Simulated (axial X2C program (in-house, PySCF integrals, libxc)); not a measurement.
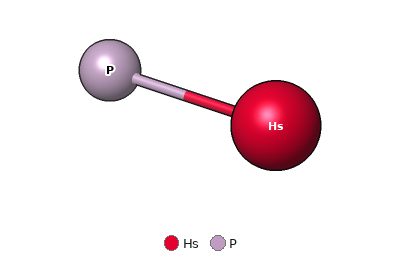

The molecule at the reference distance of 2.128 Å.

# Relativistic diatomic calculation for HsP⁻

System: HsP⁻, single determinant with Ω = 2.
Method: HF, two-component X2C with atomic mean-field Coulomb and Gaunt terms, Hs dyall-acv3z, P dyall-av3z (cores contracted) (axial X2C program (in-house, PySCF integrals, libxc)).

## The input
```
{"zs": [108, 15], "q": -1, "bas": ["dyall-acv3z", "dyall-av3z"], "levels": ["PBE0", "HF", "PW91"], "cc": true, "r0": 2.27, "thr": -2.0, "nmax": 90, "npts": 10, "nst": 2, "ntry": 6}
```

The line is the task of a batch: nuclear charges, charge, bases, the levels to run, a first guess of the distance and further settings. This report covers HF with spin-orbit coupling. The log is that of the reference distance 2.128 Å.

Hardware: 1 thread of Arm Neoverse V1, 24 GiB of memory available, shared host.

Launched within a batch (the task file carries these settings):
```bash
python <driver script> task.json out
```

## Output
```
two-component X2C + atomic mean field  HF
basis functions 292  fitting functions 1322  grid points 5081
iter        total energy     max residual
   1     -43104.324979341     1.80e+00
   2     -43104.382434810     1.60e-02
   3     -43104.385124481     1.03e-02
   4     -43104.387311775     5.61e-03
   5     -43104.388705754     2.79e-03
   6     -43104.389423826     2.41e-03
   7     -43104.390294378     2.30e-03
   8     -43104.390812618     2.12e-03
   9     -43104.391385072     1.90e-03
  10     -43104.391904865     1.69e-03
  11     -43104.392405346     1.62e-03
  12     -43104.393164000     1.56e-03
  13     -43104.393633988     1.43e-03
  14     -43104.393905704     1.12e-03
  15     -43104.394095235     9.50e-04
  16     -43104.394244772     5.77e-04
  17     -43104.394369005     4.64e-04
  18     -43104.394397932     3.10e-04
  19     -43104.394444568     2.74e-04
  20     -43104.394482879     2.53e-04
  21     -43104.394506893     2.19e-04
  22     -43104.394561770     2.06e-04
  23     -43104.394586431     1.39e-04
  24     -43104.394608166     1.45e-04
  25     -43104.394618211     1.13e-04
  26     -43104.394625855     7.98e-05
  27     -43104.394629039     7.98e-05
  28     -43104.394630552     5.86e-05
  29     -43104.394632279     3.10e-05
  30     -43104.394632937     2.92e-05
  31     -43104.394633293     2.29e-05
  32     -43104.394633522     1.07e-05
  33     -43104.394633575     4.49e-06
  34     -43104.394633582     3.47e-06
  35     -43104.394633583     2.06e-06
converged
one-electron -58860.87404643  Coulomb 16085.99195724  exact exchange -677.73736662  xc functional 0.00000000  nuclear repulsion 402.85107222  atomic mean-field constant -54.62625000
```

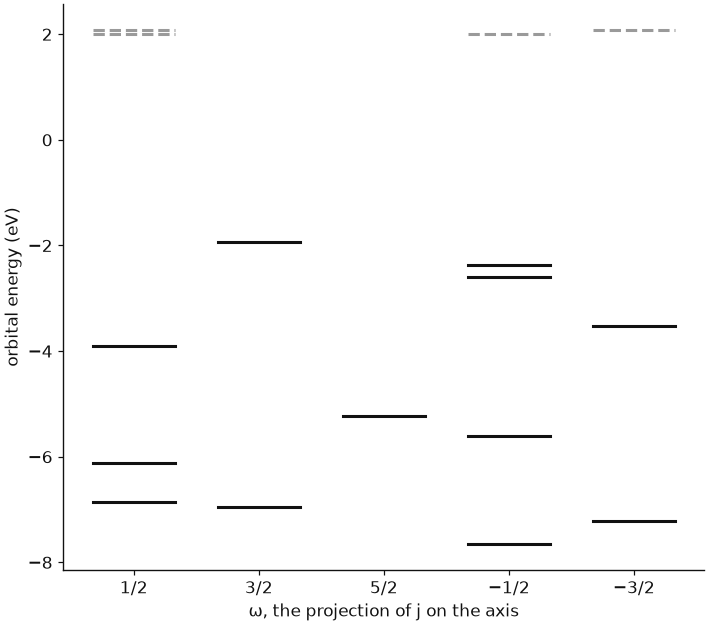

Orbital energies near the frontier at 2.13 Å, filled (solid) and empty (dashed). The highest filled spinor (3/2; 54 % P p, 22 % Hs d) lies at −1.94 eV, the lowest empty one (1/2; 97 % Hs p) at 2.00 eV.

## What the run reported

- outcome: not converged in a step after the SCF shown
- wall time: 19 s

## What went wrong

The SCF whose log is shown converged, but a later step did not. The run therefore gave no full result. Hartree–Fock lacks correlation, so it usually binds too weakly.
